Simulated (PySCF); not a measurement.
**CH₁₀N₂OSi₂ (SMILES N[Si](N)(O)C[SiH3]): density, localisation and related maps**

```json
{"atom": "N", "x (Å)": "0.3741", "y (Å)": "-0.1491", "z (Å)": "-1.9781"}
{"atom": "Si", "x (Å)": "0.4369", "y (Å)": "0.6326", "z (Å)": "-0.4360"}
{"atom": "N", "x (Å)": "1.9692", "y (Å)": "1.3702", "z (Å)": "-0.0996"}
{"atom": "O", "x (Å)": "-0.6765", "y (Å)": "1.8358", "z (Å)": "-0.4131"}
{"atom": "C", "x (Å)": "0.1378", "y (Å)": "-0.6794", "z (Å)": "0.8992"}
{"atom": "Si", "x (Å)": "-1.6036", "y (Å)": "-1.4140", "z (Å)": "0.9143"}
{"atom": "H", "x (Å)": "0.4806", "y (Å)": "0.4373", "z (Å)": "-2.7912"}
{"atom": "H", "x (Å)": "-0.3878", "y (Å)": "-0.7885", "z (Å)": "-2.1353"}
{"atom": "H", "x (Å)": "2.2221", "y (Å)": "2.1793", "z (Å)": "-0.6445"}
{"atom": "H", "x (Å)": "2.7678", "y (Å)": "0.7624", "z (Å)": "-0.0263"}
{"atom": "H", "x (Å)": "-0.7218", "y (Å)": "2.4084", "z (Å)": "0.3471"}
{"atom": "H", "x (Å)": "0.3446", "y (Å)": "-0.2387", "z (Å)": "1.8735"}
{"atom": "H", "x (Å)": "0.8616", "y (Å)": "-1.4818", "z (Å)": "0.7725"}
{"atom": "H", "x (Å)": "-1.7053", "y (Å)": "-2.3964", "z (Å)": "2.0015"}
{"atom": "H", "x (Å)": "-2.6118", "y (Å)": "-0.3728", "z (Å)": "1.1335"}
{"atom": "H", "x (Å)": "-1.8957", "y (Å)": "-2.0963", "z (Å)": "-0.3519"}
```

Geometry: GFN2-xTB.

The calculation used CAM-B3LYP/def2-SVPD, SCF density, gas phase in PySCF.

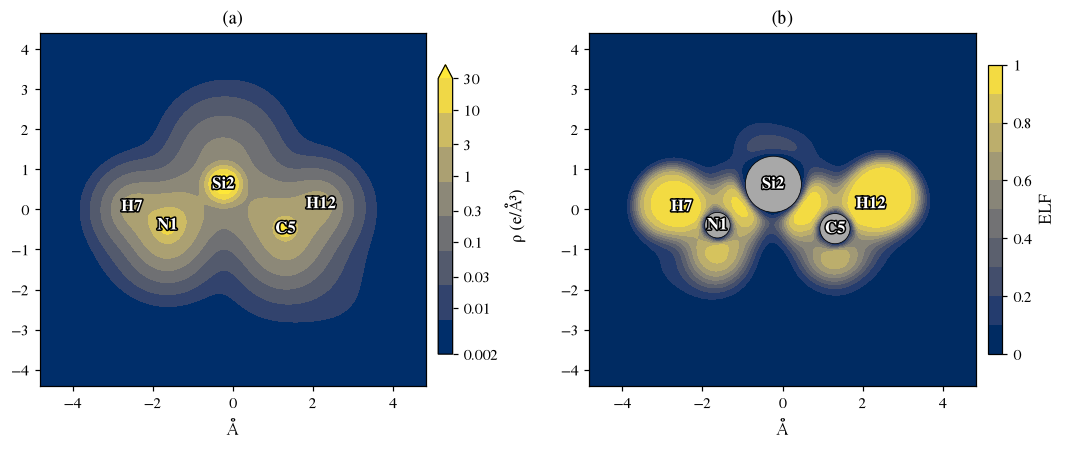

Figure 1. (a) total electron density; (b) electron localisation function on the plane of atoms Si2, N1 and H7. Grey discs cover the atomic cores in the ELF map.

Read the bonding off the picture.

Answer. The plane passes through N, Si, C and H nuclei. Si–N (1.73 Å): ρ is about 1.1 e/Å³ halfway; the ELF peaks at about 0.95 between the atoms: a polar covalent bond. C–Si (1.90 Å): ρ is about 0.95 e/Å³ halfway; the ELF peaks at about 0.95 between the atoms, as expected for a shared electron pair. N–H (1.01 Å): ρ is about 2.8 e/Å³ halfway; the ELF climbs to about 1 towards the hydrogen, as it does in any bond to H; a covalent bond by its length. C–H (1.09 Å): ρ is about 1.9 e/Å³ halfway; the ELF climbs to about 1 towards the hydrogen; an ordinary covalent bond to hydrogen.

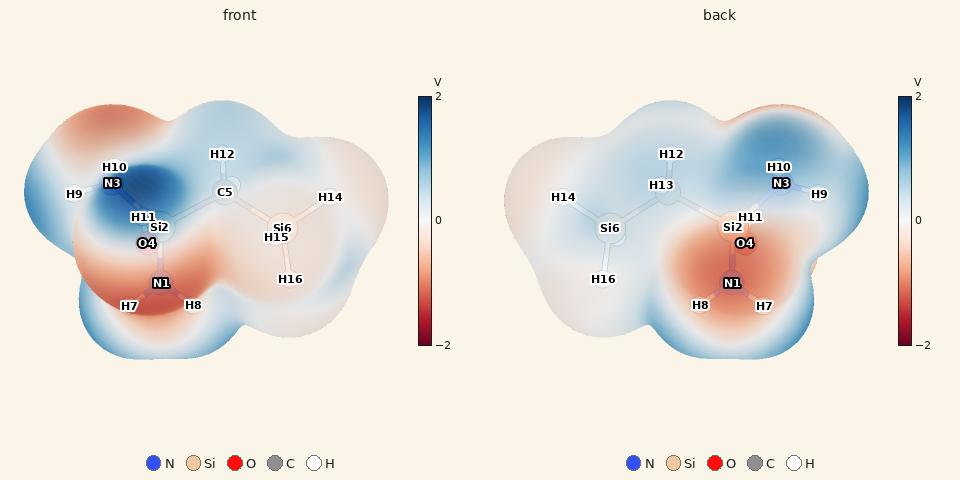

Figure 2. The molecular electrostatic potential painted on the density surface at 0.001 e/bohr³, seen from the front and from behind; the colour scale runs from red (negative) to blue (positive).

Where is the surface potential most negative and most positive?

Answer. The most negative region (about −1.3 V) lies over O4, the most positive (about +1.8 V) over H11. O4 is a likely acceptor of a hydrogen bond.

How polar is the molecule by this calculation?

Answer. Its dipole moment is 1.21 D.

Run time: the TDDFT CAM-B3LYP/def2-SVPD run behind this (16 atoms in its input) took 40 s on one thread of Arm Neoverse V2, with a peak memory of 0.97 GiB. The host was shared with other jobs.
